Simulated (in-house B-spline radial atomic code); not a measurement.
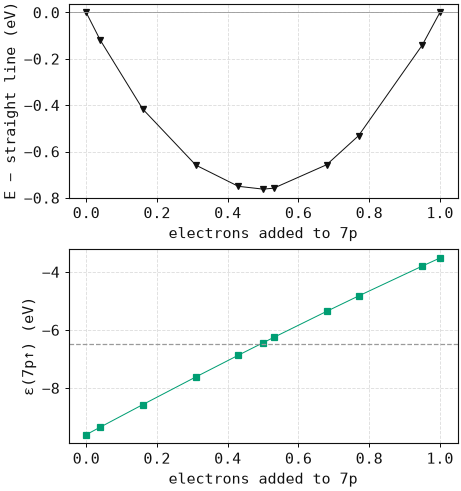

All numbers are computed, not measured: scalar-relativistic (spin-free one-electron X2C) BLYP, spin-polarised, spherical fractional occupations, Fermi nucleus, basis-set limit (an in-house B-spline radial code). The occupation of the 7p shell is varied from Fl⁺ ([Rn] 5f14 6d10 7s2 7p1 (high spin)) to Fl ([Rn] 5f14 6d10 7s2 7p2 (high spin)), with spherical fractional occupations. The plot shows the total energy less the straight line between the end points, and the eigenvalue of 7p↑ (the dashed line is minus the energy to take the whole electron out).

Question: Describe the curve.

Answer: The curve is convex (below the straight line), with the largest deviation among the points computed, −0.76 eV, at 0.5. The end points differ by 6.48 eV, the energy to take the electron out. The eigenvalue, which is the slope of the energy (Janak's theorem), moves from −9.61 eV at 0 to −3.52 eV at 1; for a straight line it would stay constant, and a parabola would sag by an eighth of this change, scaled to a whole electron, 0.76 eV. Convexity is the mark of the delocalisation error, which puts fractional charges too low; for p, d and f shells the spherical spreading of the fraction adds to it.

Timing: 11 timed runs behind this took 0.21 to 0.3 s of wall time each (median 0.21 s), on one thread (processor not recorded).
